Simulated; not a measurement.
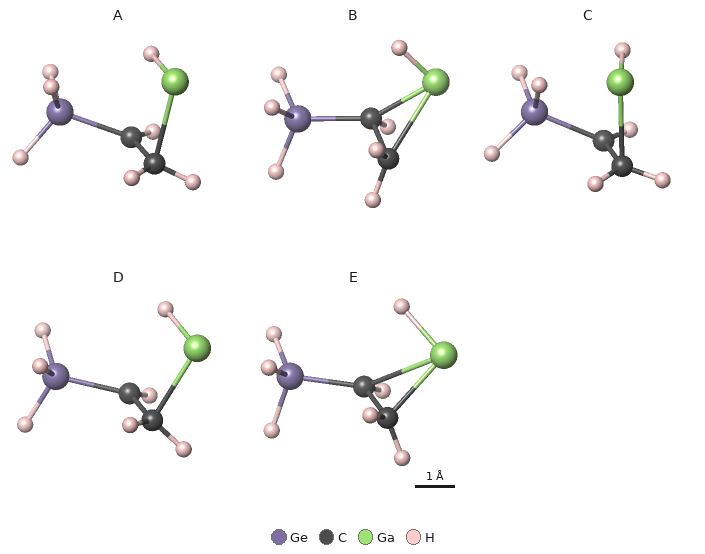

5 geometries from one relaxation of C2H7GaGe (coarse preliminary run), in shuffled order. The picture is a ball-and-stick view, seen at a tilt.

The start comes from a force field.

The calculation used RKS PBE-D4/def2-SVP. Set-up: force threshold 0.03 eV/Å; at most 200 steps.

### Order the frames from highest to lowest energy.

B, E, D, A, C. They are steps 0, 4, 7, 14, 26, at +88.1 kcal/mol, +16.9 kcal/mol, +4.04 kcal/mol, +0.71 kcal/mol relative to the last. Over 23 accepted moves (26 points after the start) the energy falls by 88.1 kcal/mol. Largest force component: 3.6 eV/Å at the start, 0.019 eV/Å at the end. The line search rejected the trial steps at points 13, 21, 23 of the run, counted from 0. The forces were under the threshold at step 15 (counted from 0), but the run went on from there. The Ga atom moves most after the best rigid fit: 1.78 Å. By element the largest moves are Ga 1.78 Å, H 1.51 Å, C 0.65 Å, Ge 0.20 Å. Among the contacts that change: Ga–H 4.345 → 2.137 Å, Ga–H 2.250 → 3.110 Å, Ga–Ge 3.741 → 3.021 Å, C–Ga 1.991 → 2.564 Å. Bond angles that change, for instance: Ga–C–H 153.5° → 107.8°, C–C–Ga 56.8° → 82.5°, C–Ge–H 111.9° → 98.6°. Cost: 44 s on 4 threads of Arm Neoverse V1, on a shared host.
